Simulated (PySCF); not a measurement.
## Spin–spin coupling calculation of C₄H₈Se (charge −2)

- system: C₄H₈Se (selenacyclopentane), charge −2
- method: OLYP/pcseg-1 indirect spin-spin coupling, non-relativistic, gas phase (PySCF 2.14.0)

The run did not end well. The geometry comes from this level: GFN2-xTB.

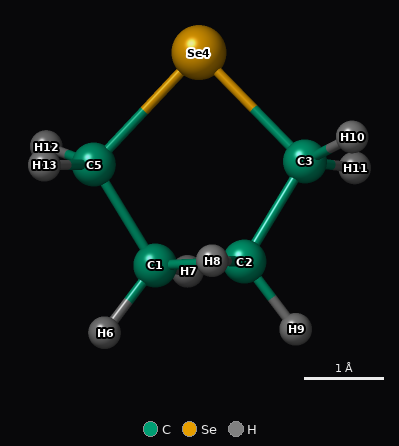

Figure 1. The input geometry (ball-and-stick view, seen at a tilt; atoms are numbered from 1 in the order of the input). Bond lengths as drawn: C–C 1.52 Å, C–H 1.09 Å and C–Se 1.98 Å.

**The input**
```
{"job": {"kind": "j", "xc": "OLYP", "basis": "pcseg-1", "scf": {"damp": 0.9, "max_cycle": 54}}, "charge": -2, "multiplicity": 1}
C     -0.751490    -0.692385    -0.163539
C      0.654136    -0.676557     0.427013
C      1.413988     0.454424    -0.244505
Se     0.137608     1.961070    -0.385481
C     -1.333527     0.698898     0.017479
H     -1.382506    -1.434774     0.328165
H     -0.694358    -0.936163    -1.226611
H      0.592244    -0.496018     1.502312
H      1.165926    -1.626898     0.265229
H      2.285104     0.781417     0.321179
H      1.721134     0.187729    -1.257154
H     -2.168353     0.905068    -0.650631
H     -1.644293     0.874677     1.048815
```

The first line tells a small driver script what to run in PySCF; the rest is the geometry in Å.

Run as:
```bash
OMP_NUM_THREADS=1 python <driver script> task.json out
```

**Log**
```
damping 0.90 in the first 6 cycles
final grid: 100888 points
cycle   1  E = -2558.3719847370  dE =  4.441e-02  |g| = 9.133e-01  |ddm| = 4.942e+00
cycle   2  E = -2558.4962699371  dE = -1.243e-01  |g| = 6.949e-01  |ddm| = 1.088e+00
cycle   3  E = -2558.5812021871  dE = -8.493e-02  |g| = 5.182e-01  |ddm| = 1.402e+00
cycle   4  E = -2558.6513143673  dE = -7.011e-02  |g| = 4.296e-01  |ddm| = 1.229e+01
cycle   5  E = -2558.6306604311  dE =  2.065e-02  |g| = 3.908e-01  |ddm| = 1.269e+01
cycle   6  E = -2557.7797154954  dE =  8.509e-01  |g| = 1.489e+00  |ddm| = 1.741e+01
cycle   7  E = -2552.9572313179  dE =  4.822e+00  |g| = 3.897e+00  |ddm| = 1.754e+01
cycle   8  E = -2558.3646055010  dE = -5.407e+00  |g| = 8.949e-01  |ddm| = 6.657e+00
cycle   9  E = -2558.6442356704  dE = -2.796e-01  |g| = 5.044e-01  |ddm| = 1.327e+01
cycle  10  E = -2558.6637146302  dE = -1.948e-02  |g| = 3.613e-01  |ddm| = 9.277e+00
cycle  11  E = -2558.6634503295  dE =  2.643e-04  |g| = 3.664e-01  |ddm| = 1.415e+01
cycle  12  E = -2558.6741452489  dE = -1.069e-02  |g| = 3.247e-01  |ddm| = 1.309e+01
cycle  13  E = -2558.7134085799  dE = -3.926e-02  |g| = 1.881e-01  |ddm| = 1.343e+01
cycle  14  E = -2558.6840513342  dE =  2.936e-02  |g| = 2.758e-01  |ddm| = 1.380e+01
cycle  15  E = -2558.7196058868  dE = -3.555e-02  |g| = 1.529e-01  |ddm| = 1.339e+01
cycle  16  E = -2558.6510069022  dE =  6.860e-02  |g| = 3.635e-01  |ddm| = 1.397e+01
cycle  17  E = -2558.6497418739  dE =  1.265e-03  |g| = 3.664e-01  |ddm| = 2.576e-01
cycle  18  E = -2558.6546187380  dE = -4.877e-03  |g| = 3.505e-01  |ddm| = 5.043e-01
cycle  19  E = -2558.6579404315  dE = -3.322e-03  |g| = 3.423e-01  |ddm| = 3.594e-01
cycle  20  E = -2558.7092089473  dE = -5.127e-02  |g| = 1.985e-01  |ddm| = 1.418e+01
cycle  21  E = -2558.7082465768  dE =  9.624e-04  |g| = 2.030e-01  |ddm| = 6.485e-01
cycle  22  E = -2558.7075778908  dE =  6.687e-04  |g| = 2.057e-01  |ddm| = 4.028e-01
cycle  23  E = -2558.7194273492  dE = -1.185e-02  |g| = 1.645e-01  |ddm| = 1.055e+01
cycle  24  E = -2558.7093550429  dE =  1.007e-02  |g| = 2.099e-01  |ddm| = 1.073e+01
cycle  25  E = -2558.7071511213  dE =  2.204e-03  |g| = 2.179e-01  |ddm| = 2.205e+00
cycle  26  E = -2558.6946738028  dE =  1.248e-02  |g| = 2.542e-01  |ddm| = 7.980e+00
cycle  27  E = -2558.7189643150  dE = -2.429e-02  |g| = 1.592e-01  |ddm| = 6.461e+00
cycle  28  E = -2558.6603819038  dE =  5.858e-02  |g| = 3.359e-01  |ddm| = 1.381e+01
cycle  29  E = -2558.6839401978  dE = -2.356e-02  |g| = 2.807e-01  |ddm| = 4.168e+00
cycle  30  E = -2558.6710659979  dE =  1.287e-02  |g| = 3.048e-01  |ddm| = 3.552e+00
cycle  31  E = -2558.6870548886  dE = -1.599e-02  |g| = 2.678e-01  |ddm| = 3.552e+00
cycle  32  E = -2558.7151324701  dE = -2.808e-02  |g| = 1.874e-01  |ddm| = 1.199e+01
cycle  33  E = -2558.7153699752  dE = -2.375e-04  |g| = 1.750e-01  |ddm| = 5.520e+00
cycle  34  E = -2558.7226473950  dE = -7.277e-03  |g| = 1.359e-01  |ddm| = 1.002e+00
cycle  35  E = -2558.7023914056  dE =  2.026e-02  |g| = 2.259e-01  |ddm| = 1.366e+01
cycle  36  E = -2558.7169054897  dE = -1.451e-02  |g| = 1.723e-01  |ddm| = 1.149e+01
cycle  37  E = -2558.7213578982  dE = -4.452e-03  |g| = 1.445e-01  |ddm| = 3.933e+00
cycle  38  E = -2558.6666067252  dE =  5.475e-02  |g| = 3.241e-01  |ddm| = 1.221e+01
cycle  39  E = -2558.6609375099  dE =  5.669e-03  |g| = 3.425e-01  |ddm| = 4.923e-01
cycle  40  E = -2558.6716188267  dE = -1.068e-02  |g| = 3.129e-01  |ddm| = 6.202e-01
cycle  41  E = -2558.6841952101  dE = -1.258e-02  |g| = 2.765e-01  |ddm| = 1.045e+01
cycle  42  E = -2558.7206721608  dE = -3.648e-02  |g| = 1.466e-01  |ddm| = 1.063e+01
cycle  43  E = -2558.7197954169  dE =  8.767e-04  |g| = 1.522e-01  |ddm| = 6.203e-01
cycle  44  E = -2558.7184849044  dE =  1.311e-03  |g| = 1.603e-01  |ddm| = 3.374e+00
cycle  45  E = -2558.7192205331  dE = -7.356e-04  |g| = 1.562e-01  |ddm| = 1.207e+00
cycle  46  E = -2558.7188569308  dE =  3.636e-04  |g| = 1.582e-01  |ddm| = 4.326e-01
cycle  47  E = -2558.7171571834  dE =  1.700e-03  |g| = 1.676e-01  |ddm| = 4.540e-01
cycle  48  E = -2558.7108301259  dE =  6.327e-03  |g| = 1.998e-01  |ddm| = 1.013e+01
cycle  49  E = -2558.6613681813  dE =  4.946e-02  |g| = 3.371e-01  |ddm| = 9.277e+00
cycle  50  E = -2558.6577228977  dE =  3.645e-03  |g| = 3.465e-01  |ddm| = 5.868e+00
cycle  51  E = -2558.6596070959  dE = -1.884e-03  |g| = 3.361e-01  |ddm| = 4.381e+00
cycle  52  E = -2558.6557893089  dE =  3.818e-03  |g| = 3.457e-01  |ddm| = 1.619e+00
cycle  53  E = -2558.6595923043  dE = -3.803e-03  |g| = 3.399e-01  |ddm| = 2.482e+00
cycle  54  E = -2558.6585073893  dE =  1.085e-03  |g| = 3.386e-01  |ddm| = 4.178e+00
SCF not converged, last energy = -2558.6585073893
```

**Outcome**

```tsv
quantity	value
outcome	not converged
total energy	−2558.658507 hartree
HOMO	9.21 eV
LUMO	9.27 eV
hardware	1 CPU thread, shared host
wall time	51 s
peak memory	0.48 GiB
```

**Diagnosis**

Some settings of this run were drawn to be unusual or wrong. The run did not converge. At least one of its steps failed, so the values that rest on that step are not results. Spin–orbit coupling is left out, which matters for the heavy atoms.

Hardware: one thread of Arm Neoverse V1. The machine was shared with other jobs.
